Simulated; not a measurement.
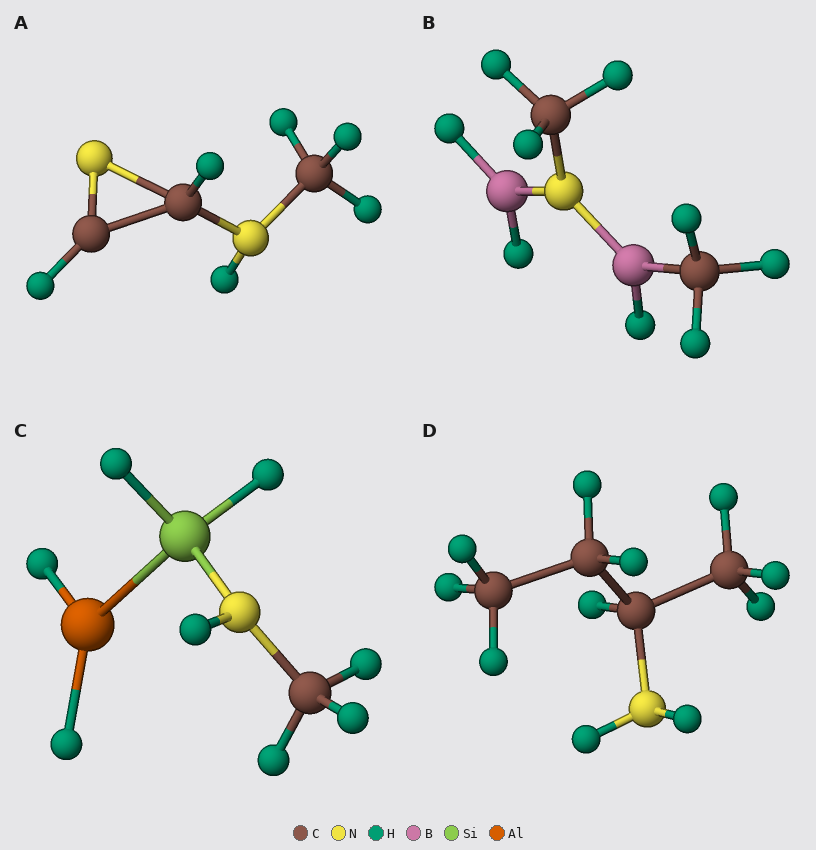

The picture comes from a calculation with the program.

```xyz
16
charge 0, multiplicity 1
C    -0.3089    1.8575   -0.6220
C     0.5603    0.7124   -0.1342
C    -0.1396   -0.6482   -0.1385
C     0.8178   -1.7499    0.2767
N    -1.3312   -0.7276    0.6965
H    -1.1786    2.0094    0.0230
H     0.2456    2.7982   -0.6396
H    -0.6747    1.6704   -1.6361
H     0.9131    0.9186    0.8847
H     1.4573    0.6456   -0.7606
H    -0.4693   -0.8502   -1.1666
H     1.1618   -1.5905    1.3045
H     1.6996   -1.7718   -0.3674
H     0.3252   -2.7223    0.2338
H    -1.0895   -0.5449    1.6649
H    -2.0120   -0.0293    0.4252
```

> Which picture belongs to the input above?

D. The file holds C4H11N, `CC[C@@H](C)N`.

Time and hardware: 4 timed runs behind this (inputs of 11 to 16 atoms) took 16 to 45 s of wall time each, on 4 threads of various Arm Neoverse and Intel Xeon processors. The hosts were shared, so the times are rough. The program was a development build.
